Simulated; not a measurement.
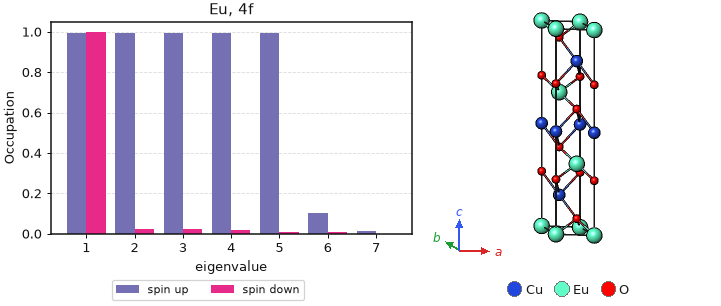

Eigenvalues of the local occupation matrix of the f shell (Löwdin-orthogonalised atomic projectors). The structure is drawn too.

System: EuCuO₂, space group R-3m, 4 atoms in the cell, NaFeO2 type; a = 6.58 Å, b = 6.58 Å, c = 6.58 Å, α = 30.44°, β = 30.44°, γ = 30.44°.

DFT PBEsol+U, scalar-relativistic, plane waves, PAW, Ueff = 4 eV on Eu f, spin-polarised, 6×6×6 k mesh, 420 eV cutoff, Gaussian smearing of 0.05 eV.

Question: How many states of the shell are filled, counting eigenvalues over 0.6?

Answer: Counting eigenvalues over 0.6 as filled, Eu has 6 filled f states (f⁶), 5 up and 1 down; the eigenvalues sum to 6.2. The small eigenvalues come from mixing with neighbours' orbitals.

Start of the run: random orbitals: harmonics, low filling. Such runs often end in metastable states, so this need not be the lowest one. The shell occupations typed at the start changed during the run. The occupations of the open shells lower the symmetry of the state. The cell is at −11 GPa in this functional. Spin-orbit coupling is left out, which matters for Eu.

The run behind this (4 atoms in its input) took 18 s of wall time on 4 threads of Arm Neoverse V2, with a peak memory of 0.63 GiB. Command: `dft run input.yaml --threads 4 --pin off --max-ram 6144MiB --backend cpu --events-out ev --progress --plain --runs-dir out`. The host was shared with other jobs. The program was a development build.
